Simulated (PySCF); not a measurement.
Run report: BOF, single-point calculation

System: BOF.
Method: TPSS/cc-pVTZ, RKS (PySCF 2.14.0).

A bond length was changed on purpose from its optimised value. The run did not end well.

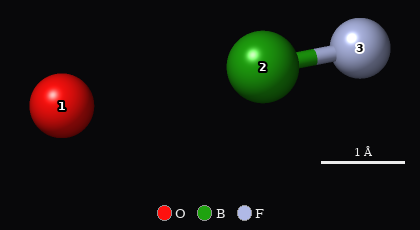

**Figure 1.** The structure as given in the input (ball-and-stick view, seen at a tilt; atoms are numbered from 1 in the order of the input). Sticks are drawn by distance; a stretched bond gets none, so the picture shows separate pieces.

### The input (calc.py)
```python
from pyscf import gto, dft

mol = gto.M(
    atom='O 2.138439 -1.229288 1.043890; B 0.020300 -0.011600 0.009900; F -1.003400 0.576800 -0.489800',
    verbose=3,
    max_memory=1860,
    basis='cc-pvtz',
    charge=0,
)

myscf = dft.RKS(mol, xc='tpss')
myscf.conv_tol = 1e-10
myscf.grids.level = 5
myscf.kernel()
if not myscf.converged:
    myscf = myscf.newton().run(myscf.mo_coeff, myscf.mo_occ)

etot = myscf.e_tot
print(f'total energy: {etot:.8f} hartree')
```

Machine: 1 thread of Arm Neoverse V2, 24 GiB of memory available, shared host.

Command:
```bash
OMP_NUM_THREADS=1 python calc.py
```

### The program's output
```
SCF not converged.
SCF energy = -199.682889345296
```

### What the run reported

- outcome: stopped at the time limit
- basis functions: 90
- wall time: 2.5 min
- peak memory: 0.61 GiB

The run was cut off by its time limit, so the output is incomplete.
